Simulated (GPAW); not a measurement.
# Charge redistribution in ZrB

ZrB (space group Fm3̄m, No. 225); a = 4.900 Å. The map shows the electron density less that of free, spherical, neutral atoms set at the same places, in a plane through a Zr atom and its nearest B neighbour. It comes from a PBE density from GPAW (a 550 eV cutoff and 8 × 8 × 8 k-points). The geometry is the one relaxed with PBE. Red marks more electrons than in the free atoms, blue fewer; grey discs hide the 0.65 Å about each nucleus in or near the plane.

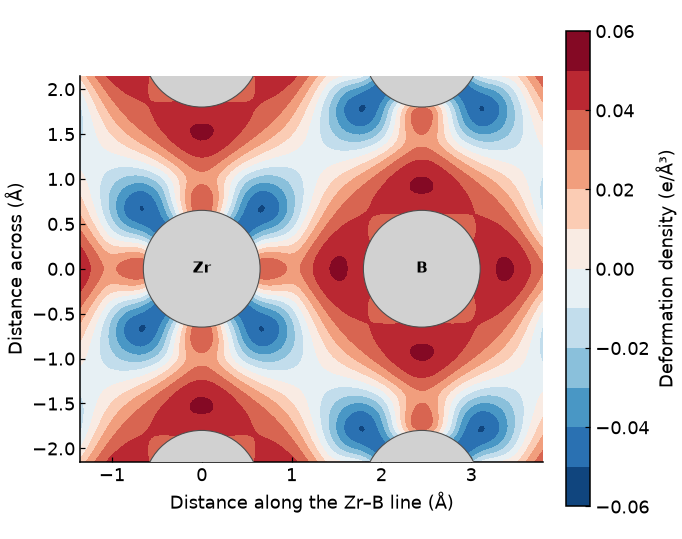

Zr and B are 2.45 Å apart. Halfway between them the deformation density is 0.042 e/Å³. Summed over the region nearest to each atom, the charges are B −0.35 e and Zr +0.35 e (positive: electrons lost). Charges counted in this way are much smaller than oxidation numbers. In the whole cell, more than half an ångström from the nuclei, the deformation density runs from −0.093 to 0.056 e/Å³. The structure is taken as given: this run doesn't tell whether it is the form that the compound takes at room conditions.

Values given without a source come from calculations.

Measured cost: 6.1 s on 4 MPI ranks of Arm Neoverse V1, shared host (GPAW, SCF and density, PBE, ZrB, 2 atoms, k-mesh 8×8×8, cutoff 550 eV).
